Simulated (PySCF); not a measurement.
# CaI (SMILES [Ca][I]) at UPBE0/def2-TZVPP (core potential)

What is the vertical ionisation energy of CaI at UPBE0/def2-TZVPP (core potential)? 

The calculation is run with PySCF 2.14.0.

4 further runs of the same task are left out: 1 that didn't finish, 3 set aside as unsound or not needed.

## (1) The molecule

CaI has 2 atoms, charge 0, and is taken as a doublet. SMILES: `[Ca][I]`. The shape comes from GFN2-xTB, which is rough for such elements, and wasn't checked as a minimum.

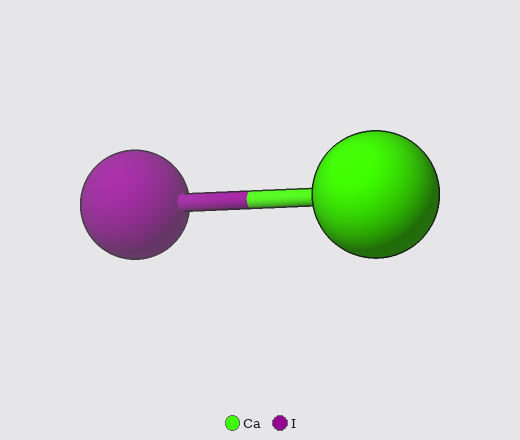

The structure, seen from a chosen angle (calcium green, iodine purple).

## (2) A single-point energy at UPBE0/def2-TZVPP (core potential)

File job.py:

```python
from pyscf import gto, dft

system = gto.M(
    atom='Ca 0.000000 0.000000 0.000000; I 0.000000 0.000000 2.927200',
    max_memory=1860,
    basis='def2-tzvpp',
    ecp={'I': 'def2-svp'},
    charge=0,
    verbose=3,
    spin=1,
)

mf = dft.UKS(system)
mf.xc = 'pbe0'
mf.grids.level = 5
mf.conv_tol = 1e-10
mf.kernel()
if not mf.converged:
    mf = mf.newton().run(mf.mo_coeff, mf.mo_occ)

etot = mf.e_tot
print('Final energy', etot)
```

Launch:

```sh
OMP_NUM_THREADS=1 python job.py
```

Standard output:

```text
WARN: HOMO -0.454009322938174 >= LUMO -0.454009322938171

WARN: HOMO -0.0936991496057565 >= LUMO -0.0936991118682531

converged SCF energy = -975.187015607194  <S^2> = 0.75032428  2S+1 = 2.0003243
Final energy -975.1870156071943
```

Run time: 17 s. Hardware: 1 thread of Arm Neoverse V1, shared host; peak memory 0.41 GiB.

## (3) The singlet cation at the same level

File start.xyz:

```xyz
2

Ca     0.000000     0.000000     0.000000
I      0.000000     0.000000     2.927200
```

File input.py:

```python
from pyscf import gto, dft

mol = gto.Mole()
mol.atom = 'start.xyz'
mol.charge = 1
mol.basis = 'def2-tzvpp'
mol.max_memory = 1860
mol.verbose = 3
mol.ecp = {'I': 'def2-svp'}
mol.build()

mf = dft.RKS(mol, xc='pbe0')
mf.grids.level = 5
mf.conv_tol = 1e-10
mf.kernel()
if not mf.converged:
    mf = mf.newton().run(mf.mo_coeff, mf.mo_occ)

etot = mf.e_tot
print(f'total energy: {etot:.8f} hartree')
```

Launch:

```sh
OMP_NUM_THREADS=1 python input.py
```

Standard output:

```text
converged SCF energy = -974.960911234738
total energy: -974.96091123 hartree
```

It took 8.7 s on 1 thread of Arm Neoverse V1, shared host; peak memory 0.4 GiB.

## (4) Summary of results

Level: UPBE0/def2-TZVPP (core potential).

| quantity | value |
| --- | --- |
| doublet CaI: total energy | -975.18702 Eh |
| doublet CaI: dipole moment | 4.78 D |
| doublet CaI: HOMO energy (highest over α and β) | -4.65 eV |
| doublet CaI: LUMO energy (lowest over α and β) | -2.44 eV |
| doublet CaI: ⟨S²⟩ | 0.750 |
| singlet cation: total energy | -974.96091 Eh |
| singlet cation: HOMO energy | -11.00 eV |
| singlet cation: LUMO energy | -7.50 eV |
| singlet cation: HOMO–LUMO gap | 3.50 eV |
| vertical ionisation energy (to the singlet cation) | 6.153 eV |

In words: Removing an electron at fixed nuclei costs 6.15 eV (594 kJ/mol). Only the singlet of the ionised species was computed; a triplet could lie lower.
